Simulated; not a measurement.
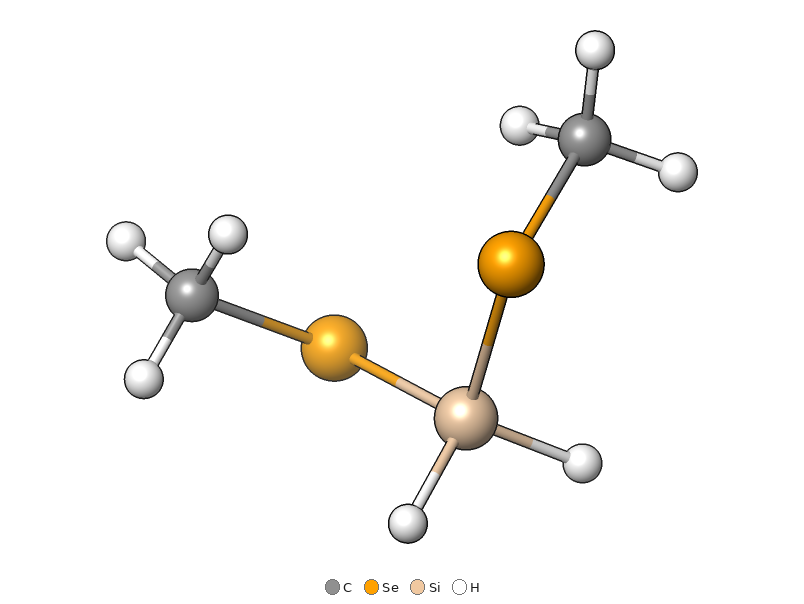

The picture shows the input geometry.

Input:

```yaml
crystal:
  periodic: [false, false, false]
  atoms:
    - {symbol: C, position_ang: [-2.232828, 0.124882, 0.713785]}
    - {symbol: Se, position_ang: [-1.478766, -0.965033, -0.725538]}
    - {symbol: Si, position_ang: [0.500060, -1.426781, 0.280497]}
    - {symbol: Se, position_ang: [1.663709, 0.440118, 0.829735]}
    - {symbol: C, position_ang: [1.771705, 1.196025, -0.971686]}
    - {symbol: H, position_ang: [-3.126770, 0.596879, 0.310539]}
    - {symbol: H, position_ang: [-2.496706, -0.505011, 1.560630]}
    - {symbol: H, position_ang: [-1.512217, 0.884919, 1.011071]}
    - {symbol: H, position_ang: [1.223195, -2.274240, -0.702161]}
    - {symbol: H, position_ang: [0.324367, -2.143145, 1.569947]}
    - {symbol: H, position_ang: [2.144853, 2.212342, -0.860409]}
    - {symbol: H, position_ang: [2.459747, 0.613670, -1.580786]}
    - {symbol: H, position_ang: [0.780049, 1.210473, -1.420822]}
basis:
  gaussian: {orbitals: def2-SVP}
hamiltonian: {xc: {name: r2SCAN}}
md: {timestep: 0.5 fs, n_steps: 20, ensemble: nvt_langevin, temperature: 1500, initial_velocities: maxwell_boltzmann, friction: 0.01, seed: 637}
```

Command:

```sh
dft run in.yaml --threads 4 --pin off --events-out ev --progress --plain --max-ram 11315MiB
```

Result (its end):

```
mean field -140759.28797363 eV, -5172.8084229586 hartree, gradient 1.6e-5 eV, S^2 0.000000; 1 other end points of the search recorded, 0 dependent functions left out
the calculation of the forces begins
reference -140759.28798456 eV, -5172.8084233603 hartree; 51, 51 occupied and 99, 99 virtual orbitals, 1668 factors
md step    20: t =    10.00 fs  T =   509.0 K  F+E_penalty+E_count = -140759.28797363 eV  E_kin = 0.855245 eV  (31 SCF iters)
Total energy: -140759.28798456 eV, -5172.8084233603 hartree
Atom 0 at    -2.243328     0.187726     0.775099 Å, force     0.647893    -0.599781    -1.863850 eV/Å
Atom 1 at    -1.464651    -1.027082    -0.746475 Å, force    -0.179328     0.621353     1.170130 eV/Å
Atom 2 at     0.450105    -1.403533     0.399808 Å, force     3.440154    -1.877197    -1.173495 eV/Å
Atom 3 at     1.639346     0.487471     0.831683 Å, force     0.360034     0.749157     0.121754 eV/Å
Atom 4 at     1.890950     1.165547    -1.029586 Å, force    -1.016571    -1.076566     0.419946 eV/Å
Atom 5 at    -3.221591     0.369097     0.335837 Å, force    -0.281068     0.563156     0.221046 eV/Å
Atom 6 at    -2.308442    -0.514993     1.567932 Å, force    -0.255814    -0.531451     1.222539 eV/Å
Atom 7 at    -1.599568     1.054518     1.007805 Å, force    -0.215355    -0.188690    -0.337519 eV/Å
Atom 8 at     1.557620    -2.092479    -0.644851 Å, force    -1.730892     0.673449     0.767057 eV/Å
Atom 9 at     0.892600    -2.407109     1.568637 Å, force    -1.245139     1.063430    -0.599795 eV/Å
Atom 10 at     2.173064     2.191317    -1.053329 Å, force     0.777462     1.133528     0.473419 eV/Å
Atom 11 at     2.525204     0.543763    -1.654687 Å, force     0.425704    -0.313795     0.053033 eV/Å
Atom 12 at     0.896429     1.170468    -1.445206 Å, force    -0.727082    -0.216593    -0.474265 eV/Å
Dipole moment:    -0.349242     0.227805    -0.024384 e Å
```

Self-consistency was reached.

The run behind this (13 atoms in its input) took 78 s on 4 threads of Intel Xeon Platinum 8175M. The host was shared with other jobs. The program was a development build.
